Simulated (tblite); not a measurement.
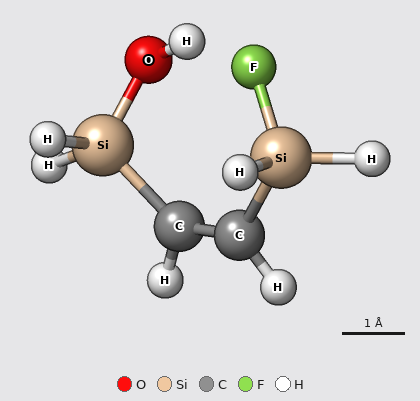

Figure 1. The structure (ball-and-stick view, seen at a tilt).

**Run report: C2H7FOSi2, single-point calculation**

The run: single-point calculation of C2H7FOSi2, SMILES O[SiH2]C=C[SiH2]F. Method and program: GFN1-xTB, R-SCC, GBe solvent (tblite 0.8.0).

The geometry: force field.

The input (xtb_job.py):
```python
# GFN1-xTB single point
import json
import numpy as np
from tblite.interface import Calculator

symbols = ["O", "Si", "C", "C", "Si", "F", "H", "H", "H", "H", "H", "H", "H"]
numbers = np.array([8, 14, 6, 6, 14, 9, 1, 1, 1, 1, 1, 1, 1])
positions = np.array([
    [-1.478000, 0.993500, 1.348200],
    [0.040100, 0.660300, 1.708600],
    [0.582300, -0.817300, 0.764600],
    [0.630700, -1.090400, -0.539900],
    [-0.116100, -0.132700, -1.960600],
    [-1.265500, 0.844000, -1.343300],
    [-1.682900, 1.134600, 0.387500],
    [0.934500, 1.831800, 1.332600],
    [0.162500, 0.425200, 3.204200],
    [1.061600, -1.551800, 1.468200],
    [0.946800, -2.052300, -0.852500],
    [0.963900, 0.721700, -2.528500],
    [-0.759500, -1.001300, -2.974300],
]) / 0.52917721  # angstrom to bohr

calc = Calculator("GFN1-xTB", numbers, positions, charge=0, uhf=0)
calc.add("gbe-solvation", 8, "p16")
res = calc.singlepoint()

print(f"Total energy: {res.get('energy') * 27.211386:.8f} eV")
eps = np.atleast_2d(res.get("orbital-energies")) * 27.211386
occ = np.atleast_2d(res.get("orbital-occupations"))
filled = occ.sum(axis=0) if eps.shape[0] == 1 else occ[0]
homo = np.nonzero(filled > 0.5)[0].max()
print("  MO   occupation   energy/eV")
for i in range(max(0, homo - 4), min(eps.shape[1], homo + 5)):
    print(f"{i + 1:4d} {filled[i]:10.4f} {eps[0, i]:12.4f}")
mu = res.get("dipole") * 2.541746
print(f"Dipole moment: {np.linalg.norm(mu):.4f} D, components " + " ".join(f"{c:.4f}" for c in mu))
q = res.get("charges")
print("Charges:", " ".join(f"{s}{i + 1}={c:+.4f}" for i, (s, c) in enumerate(zip(symbols, q))))
out = {k: np.asarray(res.get(k)).tolist() for k in ("energy", "gradient", "charges", "dipole", "orbital-energies", "orbital-occupations")}
out.update(symbols=symbols, positions=(positions * 0.529177210903).tolist())
json.dump(out, open("results.json", "w"))
```

Launched with:
```bash
python xtb_job.py
```

Log:
```
------------------------------------------------------------
  cycle        total energy    energy error   density error
------------------------------------------------------------
      1     -21.55698377885  -2.1733480E+01   5.6915833E-01
      2     -21.67467411548  -1.1769034E-01   3.1435473E-01
      3     -21.67708093813  -2.4068226E-03   7.0723061E-02
      4     -21.67790743151  -8.2649338E-04   1.0338635E-02
      5     -21.67801000667  -1.0257516E-04   5.1903109E-03
      6     -21.67805839437  -4.8387697E-05   8.6354475E-04
      7     -21.67805916433  -7.6996038E-07   1.6865360E-04
      8     -21.67805918731  -2.2984857E-08   4.4734470E-05
      9     -21.67805919012  -2.8103848E-09   1.9747920E-05
------------------------------------------------------------

 total:                                   0.006 sec
Total energy: -589.89003635 eV
  MO   occupation   energy/eV
  14     2.0000     -12.6696
  15     2.0000     -12.3552
  16     2.0000     -12.2119
  17     2.0000     -11.8617
  18     2.0000     -11.1518
  19     0.0000      -7.7873
  20     0.0000      -5.0097
  21     0.0000      -4.5040
  22     0.0000      -3.8314
Dipole moment: 3.4134 D, components 0.8314 -1.9190 -2.6977
Charges: O1=-0.5181 Si2=+0.3551 C3=-0.0695 C4=-0.0959 Si5=+0.4090 F6=-0.2614 H7=+0.3937 H8=-0.0872 H9=-0.0777 H10=+0.0236 H11=+0.0346 H12=-0.0572 H13=-0.0489
```

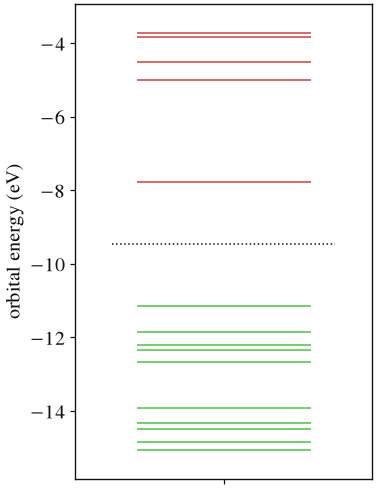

Figure 2. Orbital energies near the frontier; the dotted line parts filled from empty levels, and levels within 0.02 eV of each other stand side by side. Highest filled −11.15 eV, lowest empty −7.79 eV, 3.36 eV apart.

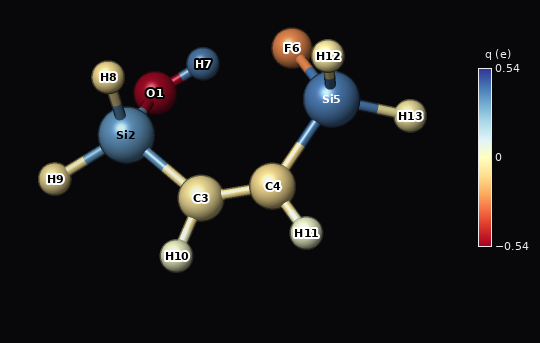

Figure 3. Mulliken charges, as the colour of each atom (ball-and-stick view, seen at a tilt; atoms are numbered from 1 in the order of the input). By element: O −0.52, Si +0.36 to +0.41, C −0.10 to −0.07, F −0.26 and H −0.09 to +0.39 e.

Results in brief:

- outcome: converged
- total energy: −21.678059 hartree
- basis functions: 48
- largest force: 2.416 eV/Å
- HOMO: −11.15 eV
- LUMO: −7.79 eV
- dipole moment: 3.41 D
- hardware: 1 thread of Arm Neoverse V2, 24 GiB of memory available, shared host
- peak memory: 0.069 GiB

Remarks:

Settings chosen away from the usual ones: epsilon.

Timing: the tblite run behind this (13 atoms in its input) took 0.12 s on one thread of Arm Neoverse V2. The machine was shared, so the time is rough.
